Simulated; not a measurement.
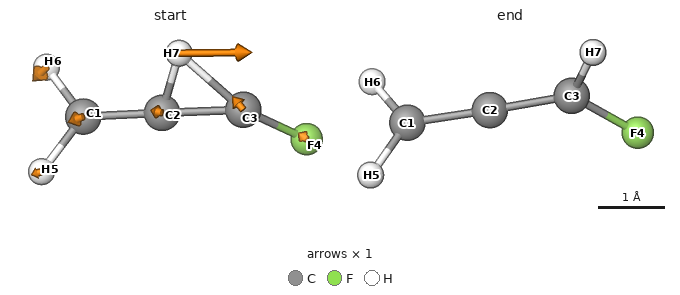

The structure of C3H3F before (left) and after (right) a relaxation, at one scale. The orange arrows give the displacements, at their true length.

The picture is a ball-and-stick view, seen face on.

The run was meant to prepare an end point of a later path (hydrogen shift) calculation, from a guessed geometry; whether the relaxed structure still is that end point isn't judged here.

These are results of RKS PBE0/def2-SVP, not measurements.

Input file:
```yaml
crystal:
  periodic: [false, false, false]
  atoms:
    - { symbol: C, position_ang: [-0.8534, 0.9357, 0.0312] }
    - { symbol: C, position_ang: [-0.0196, 0.029, 0.0359] }
    - { symbol: C, position_ang: [0.8326, -0.9136, 0.0355] }
    - { symbol: F, position_ang: [1.0635, -1.7764, -0.9707] }
    - { symbol: H, position_ang: [-1.8926, 0.8105, 0.4055] }
    - { symbol: H, position_ang: [-0.6728, 1.959, -0.4247] }
    - { symbol: H, position_ang: [0.88021, 0.32215, 0.57673] }
basis:
  gaussian: { orbitals: def2-SVP }
hamiltonian:
  xc: pbe0
relax:
  f_tol: 0.02
  max_steps: 50
output:
  orbitals: {}
```

Command:
```bash
dft run input.yaml --threads 1 --pin off --max-ram 2048MiB --backend cpu --events-out ev --progress --plain --runs-dir out
```

**Describe what moved and what it gained.**

The largest move after the best rigid fit is that of H7, 1.22 Å. By element the largest moves are H 1.22 Å, C 0.30 Å, F 0.20 Å. Among the contacts that change: C2–H7 1.090 → 2.120 Å, C3–H7 1.350 → 1.095 Å, C1–C2 1.232 → 1.308 Å, C2–C3 1.271 → 1.309 Å. Bonds break: C2–H7 (1.09 → 2.12 Å). Bond angles that change, for instance: C2–C3–H7 49.0° → 123.5°, F4–C3–H7 151.7° → 113.2°, H5–C1–H6 112.7° → 117.1°. Over 16 accepted moves (17 points after the start) the energy falls by 103.1 kcal/mol. Largest force component: 7.3 eV/Å at the start, 0.018 eV/Å at the end. The line search rejected the trial step at point 14 of the run, counted from 0. Cost: 28 s on 1 thread of Intel(R) Xeon(R) Platinum 8488C (Sapphire Rapids) (shared host), peak memory 0.14 GiB.
